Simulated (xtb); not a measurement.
## Run report: C₄H₁₁Si, geometry relaxation (part 1 of 4)

The run: geometry relaxation of C₄H₁₁Si, multiplicity 2, SMILES C[SiH2][C](C)C. Method and program: GFN2-xTB (xtb 6.7.1).

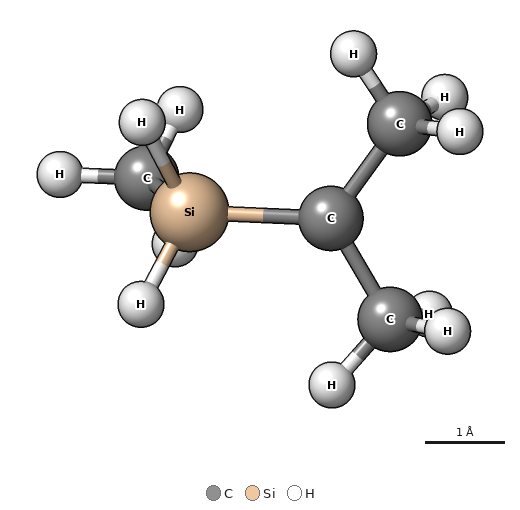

**Figure 1.** The input geometry (ball-and-stick view, seen at a tilt). Bond lengths as drawn: C–C 1.50 Å, C–H 1.03 to 1.17 Å, C–Si 1.80 to 1.93 Å and H–Si 1.36 to 1.55 Å.

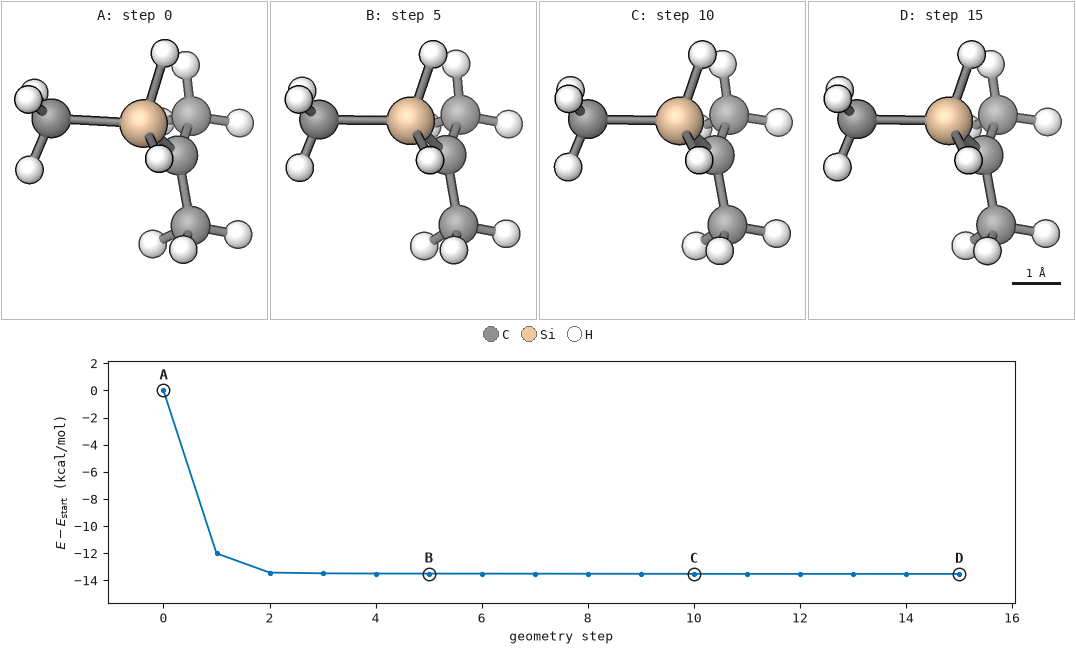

**Figure 2.** Frames of the relaxation (ball-and-stick view, seen at a tilt) above the curves, on which the letters mark them (steps are counted from 0).

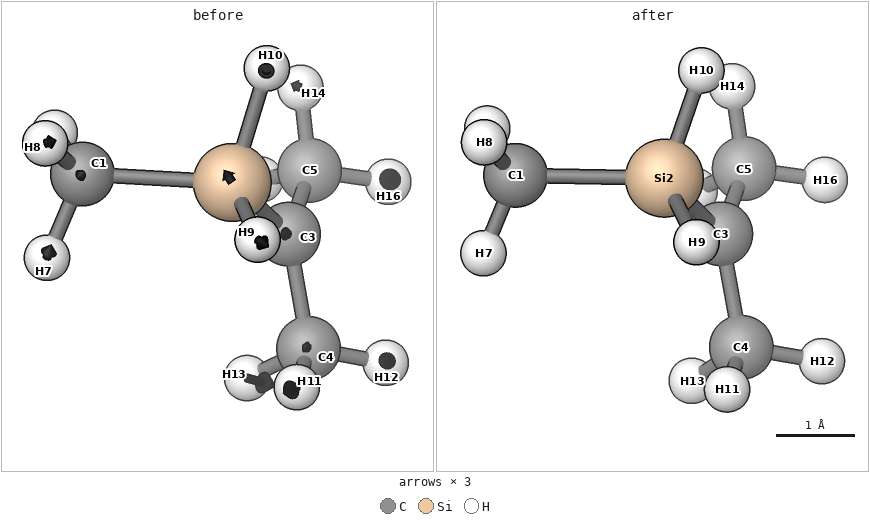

**Figure 3.** Before (left) and after (right) the relaxation, at one scale (ball-and-stick view, seen at a tilt). The black arrows give the displacements, magnified 3 times. The largest move after the best rigid fit is that of H13, 0.18 Å. Largest moves by element: H 0.18 Å, Si 0.07 Å, C 0.05 Å. Among the contacts that change: Si2–H9 1.365 → 1.470 Å, C1–H7 1.174 → 1.086 Å, Si2–H10 1.547 → 1.471 Å, C5–H15 1.037 → 1.095 Å. Among the angles that change: H14–C5–H15 100.5° → 108.3°, C3–C5–H15 117.9° → 110.8°, C3–C5–H16 115.5° → 110.9°. The energy falls by 13.5 kcal/mol in 15 geometry steps. (Atoms are counted from 1 in the order of the input.)

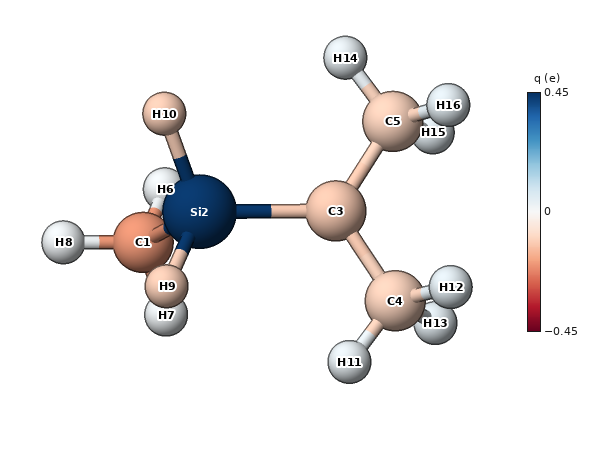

**Figure 4.** Mulliken charges, as the colour of each atom (ball-and-stick view, seen at a tilt; atoms are numbered from 1 in the order of the input). By element: C −0.19 to −0.10, Si +0.43 and H −0.11 to +0.04 e.

The input that produced these results follows, with the program's output.

### Input (input.xyz)
```
16

C      0.48790000    -2.21908000     0.62717000
Si     1.17024000    -0.42871000     0.42482000
C     -0.07740000     0.72799000    -0.17784000
C     -0.26180000     0.98968000    -1.64012000
C     -1.08826000     1.40200000     0.70132000
H     -0.35432000    -2.27944000     1.22122000
H      0.14253000    -2.63479000    -0.41452000
H      1.23310000    -2.95909000     0.98542000
H      2.26296000    -0.49673000    -0.38988000
H      1.64220000    -0.04911000     1.84858000
H      0.58352000     0.51571000    -2.18974000
H     -0.34959000     2.05586000    -1.84499000
H     -1.18095000     0.45336000    -1.94121000
H     -0.86775000     1.25384000     1.75156000
H     -2.06806000     1.06298000     0.66395000
H     -1.21345000     2.50253000     0.53661000
```

### File xtb.inp
```
$chrg 0
$spin 1
$end
```

Launched with:
```bash
xtb input.xyz -o vtight -I xtb.inp | tee xtb.out
```

### Output
```
* xtb version 6.7.1
   ID    Z sym.   atoms
    1    6 C      1, 3-5
    2   14 Si     2
    3    1 H      6-16

           -------------------------------------------------
          |                Calculation Setup                |
           -------------------------------------------------

          program call               : xtb input.xyz -o vtight -I xtb.inp
          coordinate file            : input.xyz
          omp threads                :                     1

           -------------------------------------------------
          |                 G F N 2 - x T B                 |
           -------------------------------------------------

      * Hamiltonian:
        H0-scaling (s, p, d)           1.850000    2.230000    2.230000
        zeta-weighting                 0.500000
      * Dispersion:
        s8                             2.700000
        a1                             0.520000
        a2                             5.000000
        s9                             5.000000
      * Repulsion:
        kExp                           1.500000    1.000000
        rExp                           1.000000
      * Coulomb:
        alpha                          2.000000
        third order                    shell-resolved
        anisotropic                    true
        a3                             3.000000
        a5                             4.000000
        cn-shift                       1.200000
        cn-exp                         4.000000
        max-rad                        5.000000

          ...................................................
          :                      SETUP                      :
          :.................................................:
          :  # basis functions                  37          :
          :  # atomic orbitals                  36          :
          :  # shells                           22          :
          :  # electrons                        31          :
          :  max. iterations                   250          :
          :  Hamiltonian                  GFN2-xTB          :
          :  restarted?                      false          :
          :  GBSA solvation                  false          :
          :  PC potential                    false          :
          :  electronic temp.          300.0000000     K    :
          :  accuracy                    1.0000000          :
          :  -> integral cutoff          0.2500000E+02      :
          :  -> integral neglect         0.1000000E-07      :
          :  -> SCF convergence          0.1000000E-05 Eh   :
          :  -> wf. convergence          0.1000000E-03 e    :
          :  Broyden damping             0.4000000          :
          :  net charge                          0          :
          :  unpaired electrons                  1          :
          ...................................................

 iter      E             dE          RMSdq      gap      omega  full diag
   1    -15.9761413 -0.159761E+02  0.357E+00    4.42       0.0  T
   2    -16.0436905 -0.675492E-01  0.156E+00    3.97       1.0  T
   3    -16.0452925 -0.160201E-02  0.120E+00    4.35       1.0  T
   4    -16.0466089 -0.131642E-02  0.592E-01    4.19       1.0  T
   5    -16.0464888  0.120148E-03  0.361E-01    4.27       1.0  T
   6    -16.0466560 -0.167246E-03  0.113E-01    4.16       1.0  T
   7    -16.0466809 -0.249107E-04  0.448E-02    4.17       1.0  T
   8    -16.0466834 -0.249952E-05  0.124E-02    4.16       2.0  T
   9    -16.0466837 -0.257500E-06  0.319E-03    4.16       7.8  T
  10    -16.0466837 -0.277916E-08  0.101E-03    4.16      24.8  T
  11    -16.0466837 -0.147336E-08  0.295E-04    4.16      84.8  T
  12    -16.0466837 -0.880007E-11  0.134E-04    4.16     186.4  T

   *** convergence criteria satisfied after 12 iterations ***

         #    Occupation            Energy/Eh            Energy/eV
      -------------------------------------------------------------
         1        2.0000           -0.7123991             -19.3854
       ...           ...                  ...                  ...
        10        2.0000           -0.4562322             -12.4147
        11        2.0000           -0.4489703             -12.2171
        12        2.0000           -0.4372381             -11.8979
        13        2.0000           -0.4102782             -11.1642
        14        2.0000           -0.3971850             -10.8080
        15        2.0000           -0.3931246             -10.6975
        16        1.0000           -0.3058067              -8.3214 (HOMO)
        17                         -0.1528378              -4.1589 (LUMO)
        18                         -0.1378138              -3.7501
        19                         -0.1341169              -3.6495
        20                         -0.0410878              -1.1181
        21                         -0.0166025              -0.4518
       ...                                ...                  ...
        36                          0.9934441              27.0330
      -------------------------------------------------------------
                  HL-Gap            0.1529688 Eh            4.1625 eV
             Fermi-level           -0.2893939 Eh           -7.8748 eV

 SCC (total)                   0 d,  0 h,  0 min,  0.010 sec
 SCC setup                      ...        0 min,  0.000 sec (  1.688%)
 Dispersion                     ...        0 min,  0.000 sec (  0.914%)
 classical contributions        ...        0 min,  0.000 sec (  0.314%)
 integral evaluation            ...        0 min,  0.001 sec ( 14.925%)
 iterations                     ...        0 min,  0.005 sec ( 50.841%)
 molecular gradient             ...        0 min,  0.003 sec ( 29.520%)
 printout                       ...        0 min,  0.000 sec (  1.672%)

         :::::::::::::::::::::::::::::::::::::::::::::::::::::
         ::                     SUMMARY                     ::
         :::::::::::::::::::::::::::::::::::::::::::::::::::::
         :: total energy             -15.802630138660 Eh    ::
         :: gradient norm              0.146509871561 Eh/a0 ::
         :: HOMO-LUMO gap              4.162493618406 eV    ::
         ::.................................................::
         :: SCC energy               -16.046646792068 Eh    ::
         :: -> isotropic ES            0.015186355631 Eh    ::
         :: -> anisotropic ES          0.007122452040 Eh    ::
         :: -> anisotropic XC          0.010605283064 Eh    ::
         :: -> dispersion             -0.009384579862 Eh    ::
         :: repulsion energy           0.244016653407 Eh    ::
         :: add. restraining           0.000000000000 Eh    ::
         :: total charge              -0.000000000000 e     ::
         :::::::::::::::::::::::::::::::::::::::::::::::::::::

      -----------------------------------------------------------
     |                   =====================                   |
     |                        A N C O P T                        |
     |                   =====================                   |
     |               Approximate Normal Coordinate               |
     |                Rational Function Optimizer                |
      -----------------------------------------------------------
      -----------------------------------------------------------
     |                   =====================                   |
     |                        A N C O P T                        |
     |                   =====================                   |
     |               Approximate Normal Coordinate               |
     |                Rational Function Optimizer                |
      -----------------------------------------------------------

          ...................................................
          :                      SETUP                      :
          :.................................................:
          :   optimization level         verytight          :
          :   max. optcycles                   320          :
          :   ANC micro-cycles                  20          :
          :   degrees of freedom                42          :
          :.................................................:
          :   RF solver                   davidson          :
          :   write xtbopt.log                true          :
          :   linear?                        false          :
          :   energy convergence         0.1000000E-06 Eh   :
          :   grad. convergence          0.2000000E-03 Eh/α :
          :   maxmium RF displ.          1.0000000          :
          :   Hlow (freq-cutoff)         0.1000000E-01      :
          :   Hmax (freq-cutoff)         5.0000000          :
          :   S6 in model hess.         20.0000000          :
          ...................................................

generating ANC from exact Hessian ...
Using Lindh-Hessian (1995)
 Shifting diagonal of input Hessian by    8.9648336476721782E-003
 Lowest  eigenvalues of input Hessian
    0.000000    0.000000    0.000000    0.000000    0.000000    0.000000
    0.010000    0.011545    0.013015    0.015478    0.015812    0.016586
    0.018054    0.021828    0.027568    0.028365    0.031510    0.037056
 Highest eigenvalues
    1.085506    1.109052    1.136807    1.179375    1.288018    1.400590

........................................................................
.............................. CYCLE    1 ..............................
........................................................................

 iter      E             dE          RMSdq      gap      omega  full diag
   1    -16.0466837 -0.160467E+02  0.771E-05    4.16       0.0  T
   2    -16.0466837 -0.239133E-10  0.358E-05    4.16     698.7  T
   3    -16.0466837 -0.648015E-11  0.181E-05    4.16    1381.2  T
     SCC iter.                  ...        0 min,  0.002 sec
     gradient                   ...        0 min,  0.003 sec
 * total energy  :   -15.8026301 Eh     change       -0.5977085E-10 Eh
   gradient norm :     0.1465098 Eh/α   predicted     0.0000000E+00 (-100.00%)
   displ. norm   :     0.2769821 α      lambda       -0.2999034E-01
   maximum displ.:     0.1266489 α      in ANC's #32, #26, #27, ...

........................................................................
.............................. CYCLE    2 ..............................
........................................................................

 iter      E             dE          RMSdq      gap      omega  full diag
   1    -16.0534029 -0.160534E+02  0.502E-01    4.19       0.0  T
   2    -16.0535073 -0.104382E-03  0.327E-01    4.16       1.0  T
   3    -16.0535062  0.108587E-05  0.103E-01    4.18       1.0  T
   4    -16.0535270 -0.207995E-04  0.574E-02    4.15       1.0  T
   5    -16.0535289 -0.187502E-05  0.252E-02    4.17       1.0  T
   6    -16.0535305 -0.169276E-05  0.627E-03    4.16       4.0  T
   7    -16.0535306 -0.404215E-07  0.369E-03    4.16       6.8  T
   8    -16.0535306 -0.217338E-07  0.663E-04    4.16      37.7  T
   9    -16.0535306 -0.394611E-09  0.183E-04    4.16     136.8  T
     SCC iter.                  ...        0 min,  0.003 sec
     gradient                   ...        0 min,  0.003 sec
 * total energy  :   -15.8217575 Eh     change       -0.1912734E-01 Eh
   gradient norm :     0.0451851 Eh/α   predicted    -0.1614559E-01 ( -15.59%)
   displ. norm   :     0.1607195 α      lambda       -0.4429690E-02
   maximum displ.:     0.0594840 α      in ANC's #17, #32, #5, ...

........................................................................
.............................. CYCLE    3 ..............................
........................................................................

 iter      E             dE          RMSdq      gap      omega  full diag
   1    -16.0587264 -0.160587E+02  0.265E-01    4.07       0.0  T
   2    -16.0587426 -0.162435E-04  0.169E-01    4.05       1.0  T
   3    -16.0587391  0.353028E-05  0.534E-02    4.06       1.0  T
   4    -16.0587474 -0.824145E-05  0.236E-02    4.04       1.1  T
   5    -16.0587477 -0.394541E-06  0.850E-03    4.05       2.9  T
   6    -16.0587479 -0.173719E-06  0.249E-03    4.05      10.0  T
   7    -16.0587479 -0.536361E-08  0.116E-03    4.05      21.6  T
   8    -16.0587479 -0.899586E-09  0.517E-04    4.05      48.3  T
   9    -16.0587479 -0.104723E-09  0.353E-04    4.05      70.9  T
     SCC iter.                  ...        0 min,  0.003 sec
     gradient                   ...        0 min,  0.003 sec
 * total energy  :   -15.8240093 Eh     change       -0.2251785E-02 Eh
   gradient norm :     0.0080431 Eh/α   predicted    -0.2272057E-02 (   0.90%)
   displ. norm   :     0.0491878 α      lambda       -0.1424480E-03
   maximum displ.:     0.0211223 α      in ANC's #8, #5, #2, ...

........................................................................
.............................. CYCLE    4 ..............................
........................................................................
```

The xtb run behind this (16 atoms in its input) took 0.17 s of wall time on one thread of Intel Xeon at 2.7 GHz. The host was shared with other jobs.
